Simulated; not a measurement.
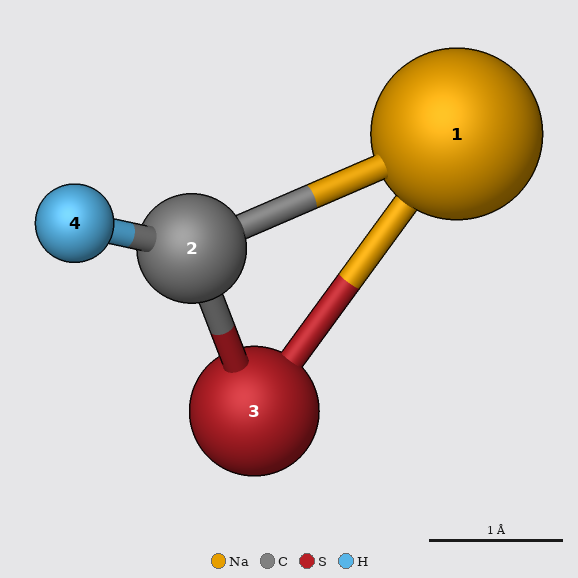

Simulated data, not a measurement (program: the program).

Orthographic view with a scale bar. Geometry: moved along internal coordinates away from the minimum.

Reconstruct the coordinates (Å) as seen: x to the right, y up, z towards the viewer, origin at the mean of the atomic positions.

```xyz
4
CHNaS
Na   1.60   0.91  -0.39
C   -0.40   0.04   0.26
S    0.07  -1.18  -0.76
H   -1.28   0.23   0.89
```

The run behind this (4 atoms in its input) needed 1.3 s of wall time on 2 threads (processor not recorded). The program was a development build.
